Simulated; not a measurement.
# CO: harmonic vibrations and relaxing the atoms

Aim: for CO, 3 runs in a chain (harmonic vibrations and relaxing the atoms).

Computed with an electronic-structure code (CCSD(T) on Hartree-Fock, Gaussian basis def2-TZVPP, and further levels as typed in the inputs, unless a step's input says otherwise).

### 1 The starting structure

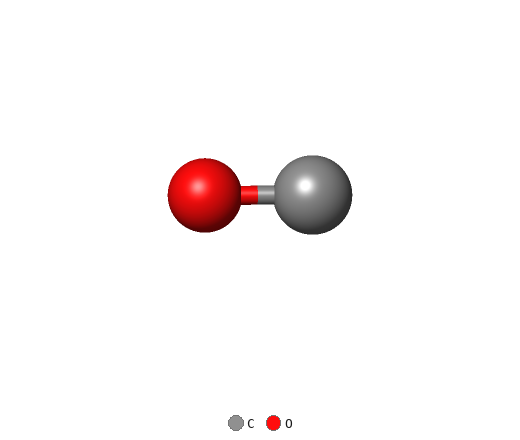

Start, viewed face on; carbon grey, oxygen red.

As a file:

```xyz
2

C     0.0000    0.0000   -0.0021
O     0.0000    0.0000    1.1321
```

### 2 Harmonic vibrations: CO

It takes the final geometry of an earlier run.

File input.yaml:

```yaml
crystal:
  periodic: [false, false, false]
  atoms:
    - { symbol: C, position_ang: [0.0, 0.0, -0.00211482] }
    - { symbol: O, position_ang: [0.0, 0.0, 1.13211482] }
basis:
  gaussian: { orbitals: def2-TZVPP }
hamiltonian:
  xc: hf
correlation:
  method: ccsd_t
scf:
  lower_state_search: "off"
phonons: {}
```

Run with:

```bash
$ dft run input.yaml --threads 8 --pin off --max-ram 12288MiB --backend cpu --events-out ev --progress --plain --runs-dir out
```

Log, cut to the lines that bear on the results:

```text
Warning: RAYON_NUM_THREADS=8 ignored (pool sized by the plan → 8); use --threads N
[...]
Functional definition: HF
[...]
432 factors; integrals over basis functions are off by at most 3.1e-4 eV
[...]
mean field -3069.02713393 eV, -112.7846669106 hartree, gradient 1.9e-6 eV, S^2 0.000000; 0 other end points of the search recorded, 0 dependent functions left out
2 core orbitals not correlated: weight in the atoms' cores, before any rotation towards them, 1.000 or more for the frozen orbitals, at most 0.000 for the correlated occupied ones
reference -3069.02713393 eV, -112.7846669106 hartree; 5, 5 occupied and 55, 55 virtual orbitals, 432 factors
second order -9.63573647 eV of doubles, -0.00000000 eV of singles
cycle   1  -9.31651986 eV  change    3.2e-1 eV  update   9.5e-2
[...]
perturbative correction -0.45993232 eV, -0.0169022009 hartree
[...]
432 factors; integrals over basis functions are off by at most 3.1e-4 eV
[...]
mean field -3069.02712241 eV, -112.7846664874 hartree, gradient 1.1e-6 eV, S^2 0.000000; 0 other end points of the search recorded, 0 dependent functions left out
2 core orbitals not correlated: weight in the atoms' cores, before any rotation towards them, 1.000 or more for the frozen orbitals, at most 0.000 for the correlated occupied ones
reference -3069.02712241 eV, -112.7846664874 hartree; 5, 5 occupied and 55, 55 virtual orbitals, 432 factors
second order -9.63574888 eV of doubles, -0.00000000 eV of singles
[...]
reference -3069.02712241 eV, -112.7846664874 hartree; 5, 5 occupied and 55, 55 virtual orbitals, 432 factors
second order -9.63574888 eV of doubles, -0.00000000 eV of singles
[...]
perturbative correction -0.45993432 eV, -0.0169022745 hartree
[...]
432 factors; integrals over basis functions are off by at most 3.1e-4 eV
mean field -3069.02712241 eV, -112.7846664874 hartree, gradient 1.1e-6 eV, S^2 0.000000; 0 other end points of the search recorded, 0 dependent functions left out
2 core orbitals not correlated: weight in the atoms' cores, before any rotation towards them, 1.000 or more for the frozen orbitals, at most 0.000 for the correlated occupied ones
reference -3069.02712241 eV, -112.7846664874 hartree; 5, 5 occupied and 55, 55 virtual orbitals, 432 factors
second order -9.63574888 eV of doubles, -0.00000000 eV of singles
[...]
perturbative correction -0.45993432 eV, -0.0169022746 hartree
[...]
432 factors; integrals over basis functions are off by at most 3.1e-4 eV
mean field -3069.03720719 eV, -112.7850370962 hartree, gradient 3.3e-6 eV, S^2 0.000000; 0 other end points of the search recorded, 0 dependent functions left out
2 core orbitals not correlated: weight in the atoms' cores, before any rotation towards them, 1.000 or more for the frozen orbitals, at most 0.000 for the correlated occupied ones
reference -3069.03720719 eV, -112.7850370962 hartree; 5, 5 occupied and 55, 55 virtual orbitals, 432 factors
second order -9.62450789 eV of doubles, -0.00000000 eV of singles
[...]
cycle   9  -9.71941407 eV  change    1.0e-5 eV  update   3.2e-6
[...]
perturbative correction -0.45781229 eV, -0.0168242912 hartree
[...]
432 factors; integrals over basis functions are off by at most 3.1e-4 eV
[...]
```

### 3 More of the same log: cc-vib

Output, continued, cut to the lines that bear on the results:

```text
mean field -3069.01631151 eV, -112.7842691941 hartree, gradient 3.2e-6 eV, S^2 0.000000; 0 other end points of the search recorded, 0 dependent functions left out
2 core orbitals not correlated: weight in the atoms' cores, before any rotation towards them, 1.000 or more for the frozen orbitals, at most 0.000 for the correlated occupied ones
reference -3069.01631151 eV, -112.7842691941 hartree; 5, 5 occupied and 55, 55 virtual orbitals, 432 factors
second order -9.64698995 eV of doubles, -0.00000000 eV of singles
cycle   1  -9.32172030 eV  change    3.3e-1 eV  update   9.5e-2
[...]
perturbative correction -0.46206306 eV, -0.0169805041 hartree
[...]
432 factors; integrals over basis functions are off by at most 3.1e-4 eV
mean field -3069.02712241 eV, -112.7846664874 hartree, gradient 1.1e-6 eV, S^2 0.000000; 0 other end points of the search recorded, 0 dependent functions left out
[...]
2 core orbitals not correlated: weight in the atoms' cores, before any rotation towards them, 1.000 or more for the frozen orbitals, at most 0.000 for the correlated occupied ones
reference -3069.03720719 eV, -112.7850370962 hartree; 5, 5 occupied and 55, 55 virtual orbitals, 432 factors
second order -9.62450789 eV of doubles, -0.00000000 eV of singles
[...]
cycle   9  -9.71941407 eV  change    1.0e-5 eV  update   3.2e-6
[...]
perturbative correction -0.45781229 eV, -0.0168242912 hartree
[...]
Total energy: -3079.21480199 eV, -113.1590568062 hartree
Atom 0 at     0.000000     0.000000    -0.002115 Å, force    -0.000000    -0.000000    -0.000152 eV/Å
Atom 1 at     0.000000     0.000000     1.132115 Å, force     0.000000    -0.000000     0.000152 eV/Å
Dipole moment:    -0.000000    -0.000000     0.027712 e Å
Vibrations: 2154.62 cm⁻¹, zero-point energy 0.133570 eV
Checks for a lower state left out: starts, cluster_reference, orbital_swaps, neighbouring_geometries, increment
```

Wall time 7.6 s (8 threads of Arm Neoverse V2, shared host); peak memory 0.21 GiB.

Harmonic frequencies from the force constants, with rigid motions projected out (i: imaginary):

```csv
mode,cm⁻¹
1,2155
```

### 4 Relaxing the atoms: CCSD(T) on Hartree-Fock, Gaussian basis def2-QZVPP

File input.yaml:

```yaml
relax:
  f_tol: 0.001
  max_steps: 200
crystal:
  periodic: [false, false, false]
  atoms:
    - { symbol: C, position_ang: [0.0, 0.0, 0.0] }
    - { symbol: O, position_ang: [0.0, 0.0, 1.13] }
basis:
  gaussian: { orbitals: def2-QZVPP.json }
hamiltonian:
  xc: hf
correlation:
  method: ccsd_t
scf:
  lower_state_search: "off"
```

Run with:

```bash
$ dft run input.yaml --threads 8 --pin off --max-ram 12288MiB --backend cpu --events-out ev --progress --plain --runs-dir out
```

Log, cut to the lines that bear on the results:

```text
Warning: RAYON_NUM_THREADS=8 ignored (pool sized by the plan → 8); use --threads N
[...]
[... 1 set-up line as earlier in the session ...]
[...]
819 factors; integrals over basis functions are off by at most 3.8e-4 eV
[...]
mean field -3069.17313478 eV, -112.7900323430 hartree, gradient 6.2e-6 eV, S^2 0.000000; 0 other end points of the search recorded, 0 dependent functions left out
2 core orbitals not correlated: weight in the atoms' cores, before any rotation towards them, 1.000 or more for the frozen orbitals, at most 0.000 for the correlated occupied ones
reference -3069.17313478 eV, -112.7900323430 hartree; 5, 5 occupied and 107, 107 virtual orbitals, 819 factors
second order -10.33534694 eV of doubles, -0.00000000 eV of singles
cycle   1  -9.91227436 eV  change    4.2e-1 eV  update   9.3e-2
[...]
perturbative correction -0.50440053 eV, -0.0185363777 hartree
[...]
relax step   1: F+E_penalty+E_count = -3080.00236603 eV  Δ(F+E_penalty+E_count) = +0.000e0 eV  max|allowed force component| = 1.826e-1 eV/Å  Δτ_max = 0.0000 Å  (37 SCF iters, accepted)
[...]
relax step   2: F+E_penalty+E_count = -3080.00250558 eV  Δ(F+E_penalty+E_count) = -1.396e-4 eV  max|allowed force component| = 5.601e-3 eV/Å  Δτ_max = 0.0007 Å  (33 SCF iters, accepted)
[...]
relax step   3: F+E_penalty+E_count = -3080.00250590 eV  Δ(F+E_penalty+E_count) = -3.245e-7 eV  max|allowed force component| = 2.050e-5 eV/Å  Δτ_max = 0.0000 Å  (24 SCF iters, accepted)
Total energy: -3080.00250590 eV, -113.1880043912 hartree
Atom 0 at    -0.000000     0.000000    -0.000769 Å, force     0.000000    -0.000000    -0.000020 eV/Å
Atom 1 at     0.000000    -0.000000     1.130769 Å, force     0.000000     0.000000     0.000021 eV/Å
Dipole moment:     0.000000    -0.000000     0.023330 e Å
Checks for a lower state left out: starts, cluster_reference, orbital_swaps, neighbouring_geometries, increment
```

Run time: 13 s. Hardware: 8 threads of Arm Neoverse V2, shared host; peak memory 0.77 GiB.

The steps of the relaxation:

```csv
step,energy from step 1 (eV),largest force component (eV/Å)
1,0.0000,0.1826
2,-0.0001,0.0056
3,-0.0001,0.0000
```

Step 1 is the start.

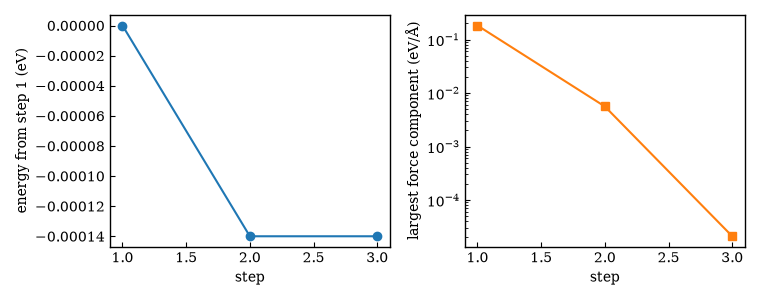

Energy and largest force along the relaxation.

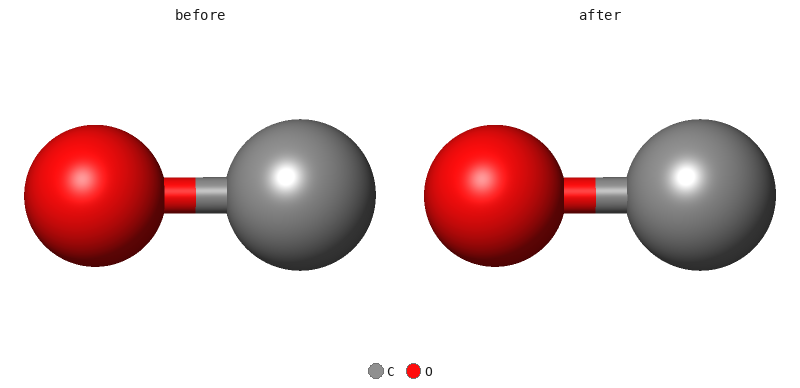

Before and after, at one scale. The change is too small to see at this scale.

Before: Bond lengths: C1–O2 1.130 Å.

After: Bond lengths: C1–O2 1.132 Å.

### 5 Harmonic vibrations

It takes the final geometry of step 4.

File input.yaml:

```yaml
crystal:
  periodic: [false, false, false]
  atoms:
    - { symbol: C, position_ang: [0.0, 0.0, -0.0007689] }
    - { symbol: O, position_ang: [0.0, 0.0, 1.1307689] }
basis:
  gaussian: { orbitals: def2-QZVPP.json }
hamiltonian:
  xc: hf
correlation:
  method: ccsd_t
scf:
  lower_state_search: "off"
phonons: {}
```

Run with:

```bash
$ dft run input.yaml --threads 8 --pin off --max-ram 12288MiB --backend cpu --events-out ev --progress --plain --runs-dir out
```

Log, cut to the lines that bear on the results:

```text
Warning: RAYON_NUM_THREADS=8 ignored (pool sized by the plan → 8); use --threads N
[...]
[... 1 set-up line as earlier in the session ...]
[...]
819 factors; integrals over basis functions are off by at most 3.8e-4 eV
[...]
mean field -3069.16715103 eV, -112.7898124442 hartree, gradient 6.3e-6 eV, S^2 0.000000; 0 other end points of the search recorded, 0 dependent functions left out
2 core orbitals not correlated: weight in the atoms' cores, before any rotation towards them, 1.000 or more for the frozen orbitals, at most 0.000 for the correlated occupied ones
reference -3069.16715103 eV, -112.7898124442 hartree; 5, 5 occupied and 107, 107 virtual orbitals, 819 factors
second order -10.34204623 eV of doubles, -0.00000000 eV of singles
cycle   1  -9.91515684 eV  change    4.3e-1 eV  update   9.3e-2
[...]
perturbative correction -0.50573555 eV, -0.0185854387 hartree
[...]
819 factors; integrals over basis functions are off by at most 3.8e-4 eV
[...]
2 core orbitals not correlated: weight in the atoms' cores, before any rotation towards them, 1.000 or more for the frozen orbitals, at most 0.000 for the correlated occupied ones
reference -3069.17673166 eV, -112.7901645260 hartree; 5, 5 occupied and 107, 107 virtual orbitals, 819 factors
second order -10.33116049 eV of doubles, -0.00000000 eV of singles
[...]
perturbative correction -0.50356734 eV, -0.0185057585 hartree
[...]
819 factors; integrals over basis functions are off by at most 3.7e-4 eV
mean field -3069.15681292 eV, -112.7894325254 hartree, gradient 3.5e-6 eV, S^2 0.000000; 0 other end points of the search recorded, 0 dependent functions left out
2 core orbitals not correlated: weight in the atoms' cores, before any rotation towards them, 1.000 or more for the frozen orbitals, at most 0.000 for the correlated occupied ones
reference -3069.15681292 eV, -112.7894325254 hartree; 5, 5 occupied and 107, 107 virtual orbitals, 819 factors
second order -10.35295936 eV of doubles, -0.00000000 eV of singles
cycle   1  -9.91982840 eV  change    4.3e-1 eV  update   9.4e-2
```

### 6 The log goes on: ccq-vib

Output, continued, cut to the lines that bear on the results:

```text
cycle   2  -10.26360844 eV  change   -3.4e-1 eV  update   3.2e-2
[...]
perturbative correction -0.50791480 eV, -0.0186655245 hartree
[...]
819 factors; integrals over basis functions are off by at most 3.8e-4 eV
[...]
mean field -3069.16714003 eV, -112.7898120398 hartree, gradient 2.4e-6 eV, S^2 0.000000; 0 other end points of the search recorded, 0 dependent functions left out
2 core orbitals not correlated: weight in the atoms' cores, before any rotation towards them, 1.000 or more for the frozen orbitals, at most 0.000 for the correlated occupied ones
reference -3069.16714003 eV, -112.7898120398 hartree; 5, 5 occupied and 107, 107 virtual orbitals, 819 factors
second order -10.34205830 eV of doubles, -0.00000000 eV of singles
[...]
perturbative correction -0.50573801 eV, -0.0185855290 hartree
[...]
819 factors; integrals over basis functions are off by at most 3.8e-4 eV
[...]
2 core orbitals not correlated: weight in the atoms' cores, before any rotation towards them, 1.000 or more for the frozen orbitals, at most 0.000 for the correlated occupied ones
reference -3069.17673166 eV, -112.7901645260 hartree; 5, 5 occupied and 107, 107 virtual orbitals, 819 factors
second order -10.33116049 eV of doubles, -0.00000000 eV of singles
[...]
cycle   9  -10.32183608 eV  change    7.9e-6 eV  update   3.6e-6
[...]
perturbative correction -0.50356734 eV, -0.0185057585 hartree
[...]
Total energy: -3080.00250590 eV, -113.1880043912 hartree
Atom 0 at     0.000000     0.000000    -0.000769 Å, force    -0.000000     0.000000    -0.000023 eV/Å
Atom 1 at     0.000000     0.000000     1.130769 Å, force    -0.000000    -0.000000     0.000023 eV/Å
Dipole moment:     0.000000    -0.000000     0.023330 e Å
Vibrations: 2163.15 cm⁻¹, zero-point energy 0.134098 eV
Checks for a lower state left out: starts, cluster_reference, orbital_swaps, neighbouring_geometries, increment
```

It took 50 s on 8 threads of Arm Neoverse V2, shared host; peak memory 0.77 GiB.

Harmonic frequencies from the force constants, with rigid motions projected out (i: imaginary):

```csv
mode,cm⁻¹
1,2164
```

### 7 The runs side by side

| step | level | energy above the lowest (eV) | charge | 2S+1 typed | ⟨S²⟩ | dipole (D) | bond (Å) | time |
| --- | --- | --- | --- | --- | --- | --- | --- | --- |
| 2 | CCSD(T) on Hartree-Fock, Gaussian basis def2-TZVPP | n/a | 0 | 1 | 0.00 | 0.13 | 1.134 | 7.6 s |
| 4 | CCSD(T) on Hartree-Fock, Gaussian basis def2-QZVPP | 0.000 | 0 | 1 | 0.00 | 0.11 | 1.132 | 13 s |
| 5 | CCSD(T) on Hartree-Fock, Gaussian basis def2-QZVPP | 0.000 | 0 | 1 | 0.00 | 0.11 | 1.132 | 50 s |

Energies compare only among runs of one formula, size, charge, level and basis; each such set counts from its lowest member.

```
                     quantity      value
harmonic frequencies (step 2)  2155 cm⁻¹
   zero-point energy (step 2)   0.134 eV
harmonic frequencies (step 5)  2164 cm⁻¹
   zero-point energy (step 5)   0.134 eV
```

What this shows: In step 2 all modes are real: a minimum. In step 5 all modes are real: a minimum.
